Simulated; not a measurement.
# The potential step between two gates: graphene 4 layers, ABC

Two oppositely charged gates put a neutral stack in a displacement field D. The voltage between them is D/ε₀ times an electrical distance, shorter than the real one because the stack screens.

**Method.** Plane waves with PAW datasets (the program's set soft_2), PBE-D3(BJ); isolated slab, charged sheets 5 Å from the outer atoms behind model barriers, atoms held. Voltages count from the uncharged case.

| run | D/ε₀ (V/nm) | step in an electron's potential, upper less lower gate (eV) |
| --- | --- | --- |
| run 1 | −3.619 | −3.453 |
| run 2 | −1.810 | −1.712 |
| run 3 | 0.000 | 0.000 |
| run 4 | 1.810 | 1.712 |
| run 5 | 3.619 | 3.453 |
| run 6 | 5.428 | ? |

Q: Estimate the withheld value from the rows shown.

A least-squares line through the 5 rows shown has slope 0.9525 and intercept 0.0000; no row lies more than 0.012 eV off it. The size of the slope, 0.952 nm, is the electrical distance; the sheets are 2.015 nm apart, and screening reaches beyond the outer atoms. At 5.428 it gives 0.9525 × 5.428 + 0.0000 = 5.170 eV, beyond the rows fitted. Rounding and scatter of the rows alone allow about ±0.018 eV there.

The run itself gives 5.082 eV: a miss of −0.088 eV, or 1.7 % of the value. Screening changes with the field.

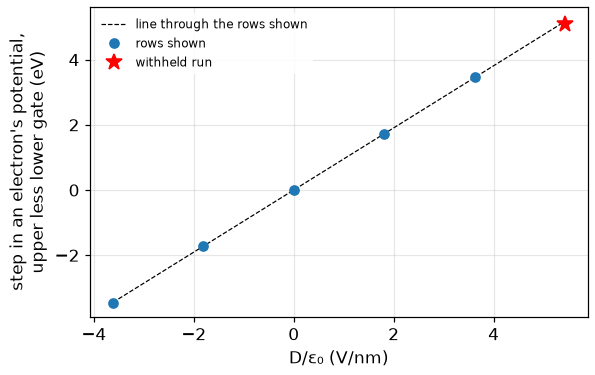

The fit and the withheld run.

**Limits.** The gates are model sheets, not atoms.

Measured cost of this study's runs, whether or not they are used above (PBE-D3(BJ), C, 8 atoms, cutoff 420 eV), all on 4 threads of Arm Neoverse V2, shared host:

| run | k-mesh | runs | wall time |
| --- | --- | --- | --- |
| cell relaxation | 18×18×1 | 1 | 23 s |
| SCF, bands and DOS | 66×66×1 | 3 | 1.7 to 2.1 min each |
| SCF and bands | 66×66×1 | 3 | 2 to 2.1 min each |
